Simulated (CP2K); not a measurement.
**GFN1-xTB run of C3H5SSe− (SMILES CC(=S)C[Se-])**

We compute the energy of C3H5SSe−. 

The results are computed with CP2K 2026.2.

### 1 Starting point

C3H5SSe− has 10 atoms, charge -1, and is taken as a singlet. As SMILES, `CC(=S)C[Se-]`. The start is not the relaxed shape. At this shape the atoms don't form one bonded unit as the SMILES string has it.

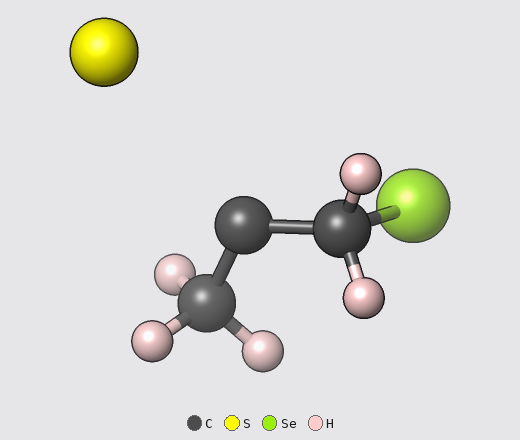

The structure, seen from a chosen angle (carbon dark grey, sulfur yellow, selenium green, hydrogen pink).

### 2 The energy at GFN1-xTB

File mol.inp:

```
&GLOBAL
 PROJECT mol
 RUN_TYPE ENERGY
 PRINT_LEVEL MEDIUM
&END GLOBAL

&FORCE_EVAL
 METHOD QS
 &DFT
  CHARGE -1
  MULTIPLICITY 1
  &QS
   METHOD XTB
   EPS_DEFAULT 1.0E-10
   &XTB
    GFN_TYPE 1
    CHECK_ATOMIC_CHARGES F
   &END XTB
  &END QS
  ! isolated system
  &POISSON
   PERIODIC NONE
   POISSON_SOLVER ANALYTIC
  &END POISSON
  &SCF
   SCF_GUESS ATOMIC
   EPS_SCF 1.0E-06
   MAX_SCF 40
   &OT ON
    MINIMIZER CG
    PRECONDITIONER FULL_SINGLE_INVERSE
   &END OT
   &OUTER_SCF
    EPS_SCF 1.0E-06
    MAX_SCF 10
   &END OUTER_SCF
  &END SCF
  ! extra output
  &PRINT
   &MOMENTS
    PERIODIC F
    REFERENCE COM
    MAX_MOMENT 1
   &END MOMENTS
   &MO_CUBES
    NLUMO 3
    NHOMO -1
    WRITE_CUBE F
   &END MO_CUBES
   &HIRSHFELD OFF
   &END HIRSHFELD
  &END PRINT
 &END DFT
 ! structure
 &SUBSYS
  ! box in angstrom
  &CELL
   ABC [angstrom] 16.7 15.4 15.9
   PERIODIC NONE
  &END CELL
  &COORD
   SCALED T
   C    0.49537081   0.45584448   0.59127198
   C    0.48717141   0.45957175   0.49779965
   S    0.64072740   0.40943487   0.37822991
   C    0.41025584   0.48525942   0.46236506
   Se   0.40204686   0.61104903   0.49051097
   H    0.54613728   0.49511136   0.61143487
   H    0.50671452   0.38895097   0.61074745
   H    0.44146302   0.47985422   0.62177009
   H    0.35927260   0.45393864   0.49271223
   H    0.40739296   0.47873864   0.39425563
  &END COORD
 &END SUBSYS
&END FORCE_EVAL
```

Launch:

```
$ OMP_NUM_THREADS=1 cp2k.psmp mol.inp > mol.out
```

Output:

```text
CP2K| version string:                                       CP2K version 2026.2
 CP2K| Input file name                                                   mol.inp

 GLOBAL| Basis set file name                                           BASIS_SET
 GLOBAL| Potential file name                                           POTENTIAL
 GLOBAL| Coordinate file name                                      __STD_INPUT__
 GLOBAL| Method name                                                        CP2K
 GLOBAL| Project name                                                        mol
 GLOBAL| Run type                                                         ENERGY
 GLOBAL| FFT library                                                       FFTW3
 GLOBAL| Diagonalization library                                       ScaLAPACK
 GLOBAL| Global print level                                               MEDIUM
 GLOBAL| Total number of message passing processes                             1
 GLOBAL| Number of threads for this process                                    1
 GLOBAL| CPU model name                                                  UNKNOWN

 CELL| Volume [angstrom^3]:                                          4089.162000
 CELL| Vector a [angstrom]:      16.700     0.000     0.000   |a| =    16.700000
 CELL| Vector b [angstrom]:       0.000    15.400     0.000   |b| =    15.400000
 CELL| Vector c [angstrom]:       0.000     0.000    15.900   |c| =    15.900000
 CELL| Angle (b,c), alpha [degree]:                                    90.000000
 CELL| Angle (a,c), beta  [degree]:                                    90.000000
 CELL| Angle (a,b), gamma [degree]:                                    90.000000
 CELL| Numerically orthorhombic:                                             YES
 CELL| Periodicity                                                          NONE

[... 28 lines left out ...]
 xTB| tblite SCC mixer max weight:                                     1.000E+05
[... 153 lines left out ...]
  Step     Update method      Time    Convergence         Total energy    Change
[... 10 lines left out ...]
  Repulsive potential energy:                                   0.12265044122984
[... 1 line left out ...]
  DFTB3 3rd order energy:                                      -0.00632806367138
[... 3 lines left out ...]
  Total energy:                                               -16.03530406859633
[... 13 lines left out ...]
  Step     Update method      Time    Convergence         Total energy    Change
[... 5 lines left out ...]
  Core Hamiltonian energy:                                    -16.27313280650890
[... 1 line left out ...]
  Electronic energy:                                            0.12544527025358
[... 1 line left out ...]
  Dispersion energy:                                           -0.00393912319858
[... 4 lines left out ...]
  outer SCF iter =    2 RMS gradient =   0.85E-06 energy =        -16.0353040687
[... 12 lines left out ...]
 TB_DIPOLE| Dipole type                                             non-periodic
[... 1 line left out ...]
 TB_DIPOLE| Moment [a.u.]          -1.93562300       1.49405797       1.00392940
[... 1 line left out ...]
 TB_DIPOLE| Derivative [a.u.]       0.00000000       0.00000000       0.00000000
[... 26 lines left out ...]
 ENERGY| Total FORCE_EVAL ( QS ) energy [hartree]            -16.035304068672879

 MEMORY| Estimated peak process memory [MiB]                                 154

 -------------------------------------------------------------------------------
 ----                             MULTIGRID INFO                            ----
 -------------------------------------------------------------------------------
 total grid count     :         12332              cutoff [a.u.]            1.00

 -------------------------------------------------------------------------------
 -                                                                             -
 -                                T I M I N G                                  -
 -                                                                             -
 -------------------------------------------------------------------------------
 SUBROUTINE                       CALLS  ASD         SELF TIME        TOTAL TIME
                                MAXIMUM       AVERAGE  MAXIMUM  AVERAGE  MAXIMUM
 CP2K                                 1  1.0    0.006    0.006    0.764    0.764
 qs_energies                          1  2.0    0.000    0.000    0.648    0.648
 scf_env_do_scf                       1  3.0    0.000    0.000    0.631    0.631
 scf_env_do_scf_inner_loop           80  4.0    0.005    0.005    0.606    0.606
 qs_scf_new_mos                      80  5.0    0.001    0.001    0.558    0.558
 qs_scf_loop_do_ot                   80  6.0    0.001    0.001    0.557    0.557
 ot_scf_mini                         80  7.0    0.001    0.001    0.518    0.518
 dbcsr_multiply_generic            1180  9.8    0.032    0.032    0.497    0.497
 ot_mini                             80  8.0    0.001    0.001    0.252    0.252
 qs_ot_get_derivative                41  9.0    0.000    0.000    0.223    0.223
 make_m2s                          2360 10.8    0.014    0.014    0.201    0.201
 qs_ot_get_derivative_diag           39 10.0    0.001    0.001    0.169    0.169
 qs_ot_get_p                         82  8.0    0.000    0.000    0.166    0.166
 multiply_cannon                   1180 10.8    0.080    0.080    0.145    0.145
 make_images                       2360 11.8    0.041    0.041    0.114    0.114
 -------------------------------------------------------------------------------

 -------------------------------------------------------------------------------
```

Wall time 1.1 s (1 thread of Arm Neoverse N1, shared host); peak memory 0.15 GiB.

### 3 Results

Level: GFN1-xTB.

| quantity | value |
| --- | --- |
| total energy | -16.03530 Eh |
| HOMO energy | -4.49 eV |
| dispersion energy | -10.34 kJ/mol |

In words: One bond is far stretched, which a spin-restricted single reference describes badly.
